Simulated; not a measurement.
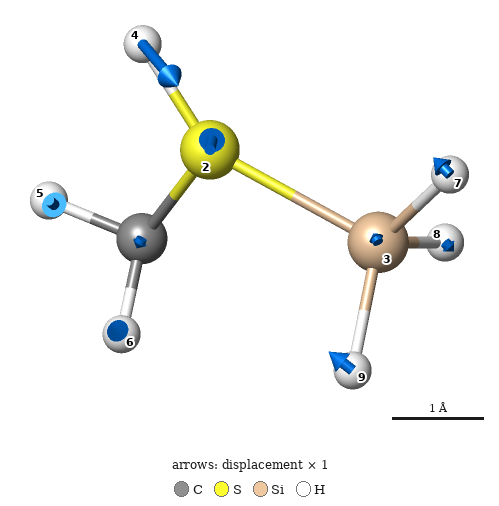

A relaxation of CH6SSi. The starting structure is drawn; blue arrows show the displacements, at their true length. The two geometries are superimposed by the best rigid fit.

The picture is a ball-and-stick view, seen at a tilt.

The run was meant to prepare an end point of a later path (hydrogen shift) calculation, from a guessed geometry; whether the relaxed structure still is that end point isn't judged here.

Level of theory: RKS PBE/cc-pVDZ.

The input:
```yaml
crystal:
  periodic: [false, false, false]
  atoms:
    - { symbol: C, position_ang: [-0.6727, 1.0016, -0.8951] }
    - { symbol: S, position_ang: [0.9567, 0.4158, -0.72] }
    - { symbol: Si, position_ang: [0.7342, -1.0278, 0.8382] }
    - { symbol: H, position_ang: [1.5953, 0.86102, -1.85946] }
    - { symbol: H, position_ang: [-0.7338, 1.7963, -1.7135] }
    - { symbol: H, position_ang: [-1.0686, 1.5259, 0.0196] }
    - { symbol: H, position_ang: [2.1167, -1.6401, 1.1282] }
    - { symbol: H, position_ang: [-0.1679, -2.0456, 0.4137] }
    - { symbol: H, position_ang: [0.2566, -0.3254, 2.1046] }
basis:
  gaussian: { orbitals: cc-pVDZ }
hamiltonian:
  xc: pbe
relax:
  f_tol: 0.02
  max_steps: 50
```

Launched with:
```bash
dft run input.yaml --threads 1 --pin off --max-ram 2048MiB --backend cpu --events-out ev --progress --plain --runs-dir out
```

Which element moves most?

Answer. Hydrogen: up to 1.02 Å, against 0.54 Å for sulfur.

What did the optimiser do to the structure, and how much energy did it gain?

Answer. Over 12 accepted moves (14 points after the start) the energy falls by 2.275 eV. The largest force component goes from 2 to 0.011 eV/Å. The line search rejected the trial steps at points 9, 11 of the run, counted from 0. The largest move after the best rigid fit is that of H4, 1.02 Å. By element the largest moves are H 1.02 Å, S 0.54 Å, Si 0.13 Å, C 0.13 Å. Some distances before and after: S2–H4 1.380 → 1.477 Å, Si3–H8 1.425 → 1.500 Å, S2–Si3 2.136 → 2.208 Å, C1–H5 1.142 → 1.104 Å. Among the angles between lasting bonds that change: Si3–S2–H4 150.3° → 94.7°, C1–S2–H4 104.0° → 121.8°, H5–C1–H6 103.8° → 115.2°. The run took about 40 core-seconds on a shared host.
